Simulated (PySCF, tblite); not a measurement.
# C₄H₇GeNO: infrared bands, NMR shifts, spin-spin couplings and electronic excitations in gas and solvents, part 3 of 3

tblite 0.8.0 and PySCF 2.14.0. Atoms count from 0.

### Step 7. Ultraviolet spectrum: CAM-B3LYP/def2-SVPD

The job: settings as JSON, then the geometry in Å.

```
{"job": {"kind": "uv", "xc": "CAM-B3LYP", "basis": "def2-SVPD", "ip": true, "dynamic": true}, "charge": 0, "multiplicity": 1}
C      3.129209     1.463253     0.625223
C      2.432494     0.469371     0.556316
Ge     1.370659    -1.101690     0.479331
N     -0.415484    -0.675608     0.763551
C     -1.061280     0.034758    -0.208797
C     -2.503287     0.392911     0.062782
O     -0.478983     0.350467    -1.228936
H      3.740999     2.346384     0.675960
H      1.547139    -1.820904    -0.856872
H      1.730562    -1.998715     1.674920
H     -0.912657    -0.927166     1.609315
H     -2.576440     1.035615     0.953663
H     -3.103295    -0.510641     0.250560
H     -2.907278     0.927314    -0.804269
```

With the program's defaults for keys left out, this is: TDDFT CAM-B3LYP/def2-SVPD, vertical, gas phase, core orbitals frozen in the response.

What it wrote:

```text
coarse grid: 55744 points
cycle   1  E = -2362.9242042954  dE =  3.262e-01  |g| = 9.611e-01  |ddm| = 7.740e+00
cycle   2  E = -2362.6734348939  dE =  2.508e-01  |g| = 1.533e+00  |ddm| = 2.900e+00
cycle   3  E = -2363.0989913402  dE = -4.256e-01  |g| = 2.052e-01  |ddm| = 1.691e+00
cycle   4  E = -2363.1060861034  dE = -7.095e-03  |g| = 6.486e-02  |ddm| = 3.576e-01
cycle   5  E = -2363.1067747902  dE = -6.887e-04  |g| = 1.518e-02  |ddm| = 1.109e-01
cycle   6  E = -2363.1068286586  dE = -5.387e-05  |g| = 5.303e-03  |ddm| = 3.002e-02
cycle   7  E = -2363.1068353312  dE = -6.673e-06  |g| = 1.833e-03  |ddm| = 1.326e-02
final grid: 117680 points
cycle   8  E = -2363.1068627102  dE =  4.083e-07  |g| = 2.536e-03  |ddm| = 6.943e-03
cycle   9  E = -2363.1068601834  dE =  2.527e-06  |g| = 4.177e-03  |ddm| = 8.232e-03
cycle  10  E = -2363.1068641878  dE = -4.004e-06  |g| = 2.477e-04  |ddm| = 5.162e-03
cycle  11  E = -2363.1068642009  dE = -1.313e-08  |g| = 5.756e-05  |ddm| = 4.180e-04
cycle  12  E = -2363.1068642029  dE = -1.970e-09  |g| = 4.185e-05  |ddm| = 2.222e-04
cycle  13  E = -2363.1068642033  dE = -4.275e-10  |g| = 7.333e-06  |ddm| = 8.328e-05
converged SCF energy = -2363.1068642033

Static polarisability (au): isotropic 85.430, principal 72.220 84.342 99.727

Singlet excitations
state   eV       nm        f      main configurations
  1   5.6971    217.6   0.00032   H->L+2 0.48, H->L+3 0.30
  2   5.9774    207.4   0.00035   H-2->L 0.46, H-2->L+1 0.15
  3   6.3093    196.5   0.00540   H-3->L 0.22, H-2->L+3 0.20, H-2->L+2 0.16
  4   6.3923    194.0   0.00095   H-3->L+3 0.35, H-3->L+2 0.27
  5   6.8099    182.1   0.00466   H-1->L 0.78, H->L 0.10
  6   6.9481    178.4   0.01411   H->L 0.56, H-1->L+2 0.13
  7   7.2555    170.9   0.17466   H-1->L+2 0.40, H-1->L+3 0.19, H->L 0.17
  8   7.6113    162.9   0.01085   H-1->L+1 0.80
  9   7.6749    161.5   0.01867   H->L+1 0.71
 10   7.7823    159.3   0.01381   H-2->L+1 0.42, H-1->L+3 0.12, H-1->L+2 0.12

Triplet excitations (Tamm-Dancoff, eV): 4.9626 5.2236 5.4161 5.4534
Vertical ionisation energy (delta-SCF) = 9.7280 eV
```

Wall time 9.3 min (1 thread of Arm Neoverse N1, shared host); peak memory 1.1 GiB.

The orbitals next to the gap, with their largest atomic shares:

| orbital | eV | atoms |
| --- | --- | --- |
| HOMO−3 | -9.71 | C1 39 %, C0 37 %, O6 8 % |
| HOMO−2 | -9.49 | C1 40 %, C0 39 %, Ge2 8 % |
| HOMO−1 | -9.32 | N3 46 %, O6 27 %, C4 9 % |
| HOMO | -9.02 | O6 63 %, C4 9 %, C5 9 % |
| LUMO | 0.63 | Ge2 26 %, C0 12 %, C1 12 % |
| LUMO+1 | 1.11 | Ge2 42 %, C0 14 %, C1 12 % |
| LUMO+2 | 1.23 | Ge2 17 %, C4 14 %, C0 14 % |

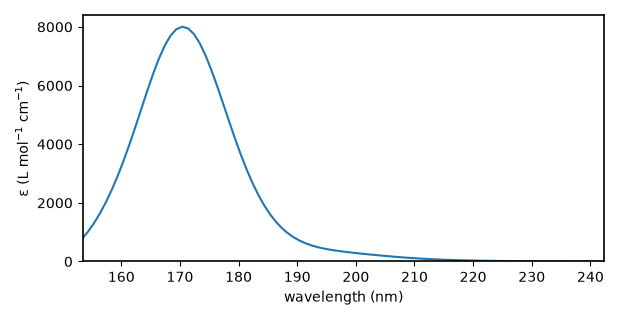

Absorption spectrum: each of the 10 states is a Gaussian band of 0.4 eV half-width at 1/e. Beyond the last state computed it falls off for lack of states.

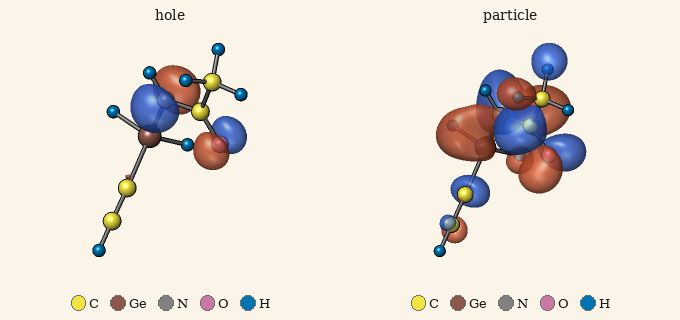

Leading natural transition orbitals of singlet state 7: the electron leaves the hole (left) for the particle orbital (right).

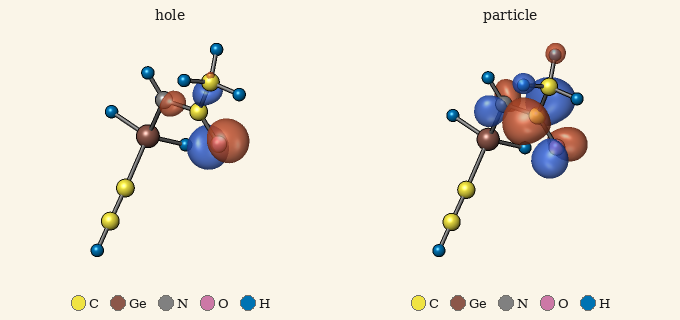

Leading natural transition orbitals of singlet state 1: the electron leaves the hole (left) for the particle orbital (right).

Further results of this job:

```csv
property,computed
dipole moment (D),3.35
polarisability (Å³),12.66
HOMO–LUMO gap (eV),9.65
−ε(HOMO) (eV),9.02
C6 with itself (au),2805
```

### Step 8. Nuclear shieldings: wB97X-D/pcSseg-1

Settings changed since step 7:

```diff
@@ -1,2 +1,2 @@
-{"job": {"kind": "uv", "xc": "CAM-B3LYP", "basis": "def2-SVPD", "ip": true, "dynamic": true}, "charge": 0, "multiplicity": 1}
+{"job": {"kind": "nmr", "xc": "wB97X-D", "basis": "pcSseg-1", "pop": false}, "charge": 0, "multiplicity": 1}
 C      3.129209     1.463253     0.625223
```

Method: GIAO wB97X-D/pcSseg-1 NMR shielding, non-relativistic, gas phase.

What it wrote:

```text
coarse grid: 55744 points
cycle   1  E = -2363.0939877663  dE =  3.076e-01  |g| = 1.217e+00  |ddm| = 3.584e+00
cycle   2  E = -2362.9285887800  dE =  1.654e-01  |g| = 1.552e+00  |ddm| = 1.914e+00
cycle   3  E = -2363.2924911021  dE = -3.639e-01  |g| = 2.484e-01  |ddm| = 1.211e+00
cycle   4  E = -2363.3023026454  dE = -9.812e-03  |g| = 7.782e-02  |ddm| = 1.846e-01
cycle   5  E = -2363.3031202304  dE = -8.176e-04  |g| = 1.098e-02  |ddm| = 5.556e-02
cycle   6  E = -2363.3031516560  dE = -3.143e-05  |g| = 5.180e-03  |ddm| = 1.672e-02
cycle   7  E = -2363.3031590069  dE = -7.351e-06  |g| = 1.731e-03  |ddm| = 6.653e-03
final grid: 117680 points
cycle   8  E = -2363.3028731174  dE = -1.913e-06  |g| = 1.868e-03  |ddm| = 4.457e-03
cycle   9  E = -2363.3028729231  dE =  1.942e-07  |g| = 2.225e-03  |ddm| = 2.393e-03
cycle  10  E = -2363.3028738452  dE = -9.221e-07  |g| = 2.688e-04  |ddm| = 1.386e-03
cycle  11  E = -2363.3028738653  dE = -2.004e-08  |g| = 1.185e-04  |ddm| = 2.602e-04
cycle  12  E = -2363.3028738713  dE = -6.003e-09  |g| = 4.143e-05  |ddm| = 2.277e-04
cycle  13  E = -2363.3028738720  dE = -6.939e-10  |g| = 8.927e-06  |ddm| = 6.688e-05
converged SCF energy = -2363.3028738720

GIAO shielding tensors (ppm)
atom      isotropic    diamagn.    paramagn.     s11        s22        s33       span
  0 C       82.113     261.964    -179.851     -4.959     -2.192    253.492    258.451
  1 C       99.930     267.928    -167.998      0.072      6.542    293.177    293.106
  2 Ge    1500.542    2752.916   -1252.374   1412.318   1510.573   1578.733    166.415
  3 N      147.394     333.219    -185.825     50.971    148.423    242.788    191.817
  4 C        7.327     248.053    -240.727    -79.393      5.386     95.988    175.381
  5 C      160.087     249.140     -89.053    135.427    152.433    192.401     56.974
  6 O     -122.825     405.632    -528.457   -423.036   -229.887    284.447    707.483
  7 H       29.207      32.518      -3.311     24.014     24.117     39.490     15.477
  8 H       26.233      27.169      -0.936     20.105     21.362     37.231     17.126
  9 H       26.934      26.782       0.151     20.514     22.359     37.927     17.413
 10 H       27.400      35.016      -7.616     21.229     28.510     32.460     11.231
 11 H       29.360      29.037       0.323     25.823     28.563     33.694      7.872
 12 H       29.443      28.092       1.351     25.774     28.591     33.964      8.190
 13 H       29.509      27.963       1.546     25.399     27.954     35.175      9.775
```

Wall time 50 s (1 thread of Arm Neoverse N1, shared host); peak memory 0.96 GiB.

In short: δ C4 177.2, C0 102.4, C1 84.6, C5 24.5, H8 4.80, H10 3.98 ppm (means over like atoms).

### Step 9. Nuclear shieldings: PBE0/pcSseg-1 in chloroform

Settings changed since step 8:

```diff
@@ -1,2 +1,2 @@
-{"job": {"kind": "nmr", "xc": "wB97X-D", "basis": "pcSseg-1", "pop": false}, "charge": 0, "multiplicity": 1}
+{"job": {"kind": "nmr", "xc": "PBE0", "basis": "pcSseg-1", "solvent": "chloroform", "pop": true}, "charge": 0, "multiplicity": 1}
 C      3.129209     1.463253     0.625223
```

With the program's defaults for keys left out, this is: GIAO PBE0/pcSseg-1 NMR shielding, non-relativistic, IEF-PCM chloroform.

What it wrote:

```text
coarse grid: 55744 points
cycle   1  E = -2362.5567780023  dE =  2.115e-01  |g| = 1.210e+00  |ddm| = 3.652e+00
cycle   2  E = -2362.2051074181  dE =  3.517e-01  |g| = 1.786e+00  |ddm| = 2.097e+00
cycle   3  E = -2362.7150635571  dE = -5.100e-01  |g| = 4.084e-01  |ddm| = 1.592e+00
cycle   4  E = -2362.7437667842  dE = -2.870e-02  |g| = 8.587e-02  |ddm| = 2.936e-01
cycle   5  E = -2362.7446835040  dE = -9.167e-04  |g| = 2.994e-02  |ddm| = 6.396e-02
cycle   6  E = -2362.7448664007  dE = -1.829e-04  |g| = 7.057e-03  |ddm| = 2.358e-02
cycle   7  E = -2362.7448745484  dE = -8.148e-06  |g| = 2.744e-03  |ddm| = 6.342e-03
final grid: 117680 points
cycle   8  E = -2362.7449197146  dE =  5.645e-06  |g| = 5.548e-03  |ddm| = 5.663e-03
cycle   9  E = -2362.7448929499  dE =  2.676e-05  |g| = 1.177e-02  |ddm| = 1.073e-02
cycle  10  E = -2362.7449272204  dE = -3.427e-05  |g| = 4.410e-04  |ddm| = 7.296e-03
cycle  11  E = -2362.7449272567  dE = -3.630e-08  |g| = 7.669e-05  |ddm| = 3.306e-04
cycle  12  E = -2362.7449272578  dE = -1.148e-09  |g| = 1.668e-05  |ddm| = 5.992e-05
cycle  13  E = -2362.7449272579  dE = -4.547e-11  |g| = 2.827e-06  |ddm| = 1.460e-05
converged SCF energy = -2362.7449272579

GIAO shielding tensors (ppm)
atom      isotropic    diamagn.    paramagn.     s11        s22        s33       span
  0 C       81.072     260.913    -179.841     -6.568     -3.038    252.823    259.391
  1 C       99.161     268.224    -169.063     -0.837      6.142    292.179    293.015
  2 Ge    1503.430    2753.266   -1249.836   1419.516   1511.070   1579.705    160.188
  3 N      141.731     332.978    -191.247     41.365    148.251    235.577    194.211
  4 C        5.321     248.204    -242.884    -73.591     -6.591     96.145    169.736
  5 C      160.487     248.968     -88.481    136.437    151.166    193.858     57.421
  6 O      -95.107     406.274    -501.381   -371.952   -193.708    280.338    652.291
  7 H       28.740      32.290      -3.550     23.448     23.574     39.199     15.751
  8 H       26.061      26.979      -0.918     19.929     21.184     37.070     17.141
  9 H       26.641      26.334       0.307     20.188     22.013     37.723     17.534
 10 H       26.491      34.358      -7.867     20.199     27.501     31.772     11.574
 11 H       28.968      28.492       0.476     25.313     28.113     33.476      8.163
 12 H       29.019      27.538       1.481     25.237     28.110     33.709      8.472
 13 H       29.512      27.832       1.680     25.411     27.928     35.199      9.788
```

Wall time 43 s (1 thread of Arm Neoverse N1, shared host); peak memory 0.96 GiB.

In short: δ C4 179.8, C0 104.1, C1 86.0, C5 24.7, H8 4.90, H10 4.76 ppm (means over like atoms).

### Step 10. Excited states and response: CAM-B3LYP/def2-SVPD in chloroform

Settings changed since step 9:

```diff
@@ -1,2 +1,2 @@
-{"job": {"kind": "nmr", "xc": "PBE0", "basis": "pcSseg-1", "solvent": "chloroform", "pop": true}, "charge": 0, "multiplicity": 1}
+{"job": {"kind": "uv", "xc": "CAM-B3LYP", "basis": "def2-SVPD", "solvent": "chloroform", "nstates": 6, "ntriplets": 0}, "charge": 0, "multiplicity": 1}
 C      3.129209     1.463253     0.625223
```

Method: TDDFT CAM-B3LYP/def2-SVPD, vertical, IEF-PCM chloroform (non-equilibrium linear response), core orbitals frozen in the response.

What it wrote:

```text
coarse grid: 55744 points
cycle   1  E = -2362.9503321062  dE =  3.004e-01  |g| = 9.364e-01  |ddm| = 7.759e+00
cycle   2  E = -2362.7817100378  dE =  1.686e-01  |g| = 1.375e+00  |ddm| = 2.750e+00
cycle   3  E = -2363.1120811914  dE = -3.304e-01  |g| = 1.720e-01  |ddm| = 1.551e+00
cycle   4  E = -2363.1170919626  dE = -5.011e-03  |g| = 5.608e-02  |ddm| = 3.139e-01
cycle   5  E = -2363.1176010674  dE = -5.091e-04  |g| = 1.275e-02  |ddm| = 1.007e-01
cycle   6  E = -2363.1176397063  dE = -3.864e-05  |g| = 4.406e-03  |ddm| = 2.736e-02
cycle   7  E = -2363.1176443757  dE = -4.669e-06  |g| = 1.262e-03  |ddm| = 1.103e-02
final grid: 117680 points
cycle   8  E = -2363.1176722774  dE = -1.829e-07  |g| = 1.343e-03  |ddm| = 5.648e-03
cycle   9  E = -2363.1176720084  dE =  2.690e-07  |g| = 1.805e-03  |ddm| = 3.799e-03
cycle  10  E = -2363.1176726385  dE = -6.301e-07  |g| = 1.926e-04  |ddm| = 2.158e-03
cycle  11  E = -2363.1176726474  dE = -8.885e-09  |g| = 5.779e-05  |ddm| = 3.325e-04
cycle  12  E = -2363.1176726489  dE = -1.575e-09  |g| = 3.046e-05  |ddm| = 1.829e-04
cycle  13  E = -2363.1176726492  dE = -2.715e-10  |g| = 3.040e-06  |ddm| = 6.547e-05
converged SCF energy = -2363.1176726492

Static polarisability (au): isotropic 103.846, principal 89.943 103.838 117.756

Singlet excitations
state   eV       nm        f      main configurations
  1   5.8560    211.7   0.00039   H->L+3 0.40, H->L+2 0.36
  2   6.0576    204.7   0.00047   H-2->L 0.58
  3   6.3690    194.7   0.00708   H-3->L 0.28, H-2->L+2 0.19, H-2->L+3 0.16
  4   6.4437    192.4   0.00127   H-3->L+2 0.33, H-3->L+3 0.28
  5   6.9504    178.4   0.00629   H-1->L 0.76, H->L 0.11
  6   7.0814    175.1   0.06376   H-1->L+2 0.32, H-1->L+3 0.29, H->L 0.14
```

Run time: 78 s. Hardware: 1 thread of Arm Neoverse N1, shared host; peak memory 1.1 GiB.

In short: HOMO -9.17 eV, LUMO 0.75 eV; lowest singlet 5.86 eV.

### Step 11. Comparing the runs: NMR shifts

Shifts (ppm) of some atoms, chosen among heavy atoms and hydrogens apart, with basis size and wall time:

```
                        run     C4     C0   H10    H7   Ge2     N3     O6  functions  time
              PBE0/pcSseg-1  175.3  101.4  4.04  2.15  -172  119.2  462.2        178  51 s
           wB97X-D/pcSseg-1  177.2  102.4  3.98  2.17  -171  116.6  456.0        178  50 s
PBE0/pcSseg-1 in chloroform  179.8  104.1  4.76  2.51  -174  126.1  436.1        178  43 s
```

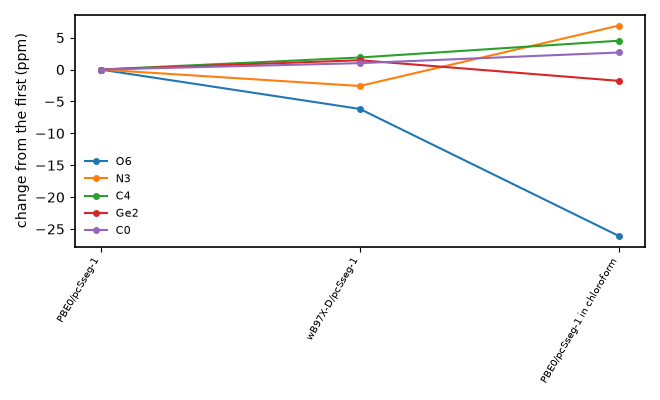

How five of the tabulated atoms move from run to run.

### Step 12. Comparing the runs: electronic excitations

Excitations and ground-state properties, with basis size and wall time:

```csv
run,lowest singlet (eV),brightest (eV),f,gap (eV),α (Å³),μ (D),functions,time
CAM-B3LYP/def2-SVPD,5.70,7.26,0.175,9.65,12.66,3.35,217,9.3 min
CAM-B3LYP/def2-SVPD in chloroform,5.86,7.08,0.064,9.92,15.39,4.32,217,78 s
```

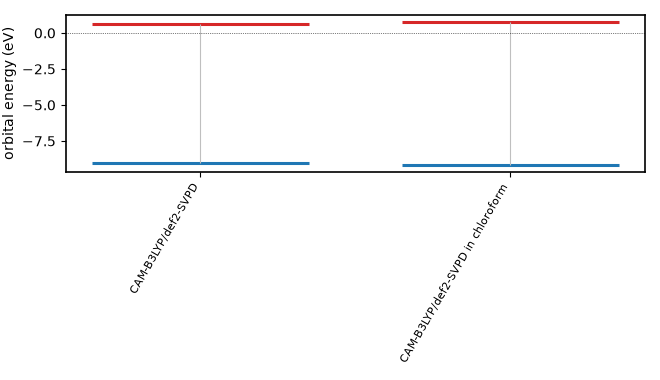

HOMO (blue) and LUMO (red) run by run.

### Step 13. Results

This closing draws on all 3 parts.

| quantity | value |
| --- | --- |
| strongest single infrared mode (GFN2-xTB) | 1691 cm⁻¹, 365 km/mol |
| zero-point energy (GFN2-xTB) | 59.6 kcal/mol |
| point group | C1 |
| rotational constants (main isotopes) | 3.07, 1.14, 0.95 GHz |
| 13C shifts against TMS (PBE0/pcSseg-1) | 175.3, 101.4, 85.1, 23.5 ppm |
| 1H shifts against TMS (PBE0/pcSseg-1, means over atoms taken as alike) | 4.87, 4.04, 2.15, 1.95 ppm |
| 73Ge shifts against GeMe4 (PBE0/pcSseg-1) | -172 ppm |
| 15N shifts against NH3 (PBE0/pcSseg-1) | 119.2 ppm |
| 17O shifts against H2O (PBE0/pcSseg-1) | 462.2 ppm |
| surface potential, least and greatest | -2.01 V and 1.90 V |
| largest coupling of the table (B3LYP/pcSseg-1+pcJ-1) | 1J(C,H) C0–H7, 263.8 Hz |
| lowest singlet (CAM-B3LYP/def2-SVPD) | 5.70 eV (218 nm), f = 0.000 |
| brightest single state of those computed | state 7, 7.26 eV, f = 0.175 |
| lowest triplet | 4.96 eV |
| vertical ionisation energy (ΔSCF) | 9.73 eV |
| range of the shift of O6 | 436.1 to 462.2 ppm |
| range of the lowest singlet | 5.70 to 5.86 eV |

All 36 modes are real, so the xTB geometry is a minimum. The strongest single mode, at 1691 cm⁻¹, moves mainly C4 and O6. GFN2-xTB is a fitted tight-binding method: band positions and strengths are rough. Its intensities can rank the bands wrongly. The optimisation took 6 steps and gained 0.190 eV; among the close pairs (by a distance rule), Ge2–H8 changed most, from 1.463 to 1.528 Å (PBE0/def2-SVP). At PBE0/pcSseg-1: Shielding is most anisotropic at O6 (span 708 ppm, paramagnetic term -532 ppm). Couplings across rotatable bonds belong to this one conformer; where others are populated, the observed values are averages. The first singlet state (HOMO→LUMO+2 0.48, HOMO→LUMO+3 0.30) lies at 5.70 eV and is dark; of the 10 states computed, the strongest absorption comes from state 7 at 7.26 eV. The lowest triplet lies 0.73 eV below the lowest singlet (triplets in Tamm-Dancoff, singlets in full TDDFT). In ppm, O6 moves most: its shift spreads over 26.1 ppm, from 436.1 (PBE0/pcSseg-1 in chloroform) to 462.2 (PBE0/pcSseg-1). The lowest singlet runs from 5.70 eV (CAM-B3LYP/def2-SVPD) to 5.86 eV (CAM-B3LYP/def2-SVPD in chloroform), while the orbital gap spans 9.65 to 9.92 eV. The lowest state need not be the same one in every run. The runs solved for a few states only, so the brightest column depends on that window. Spin-orbit coupling is left out, which matters for shieldings and couplings at and beside the heavy atoms.
